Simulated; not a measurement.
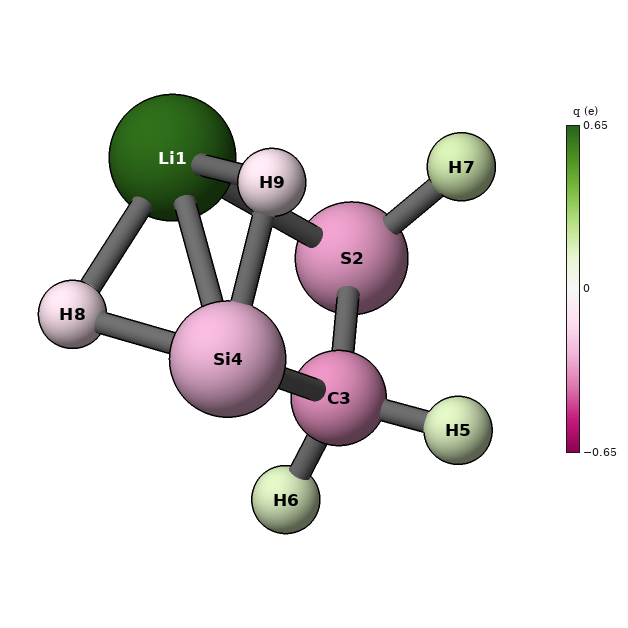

Atoms are coloured by their Mulliken charges. Computed geometry: PBE0-D4/def2-TZVP optimisation. No frequency run is at hand to confirm it as a minimum. Method: RKS PBE0-D4/def2-TZVP.

List the Mulliken charges.

```tsv
atom	value (e)
Li1	0.62
S2	−0.31
C3	−0.33
Si4	−0.26
H5	0.15
H6	0.15
H7	0.18
H8	−0.12
H9	−0.10
```

Mulliken values depend strongly on the basis set and can even reverse the polarity of a bond.

Cost: the PBE0-D4/def2-TZVP run behind this (9 atoms in its input) took 14 s on 2 threads of Intel Xeon 6975P-C. The host was shared, and the program was a development build.
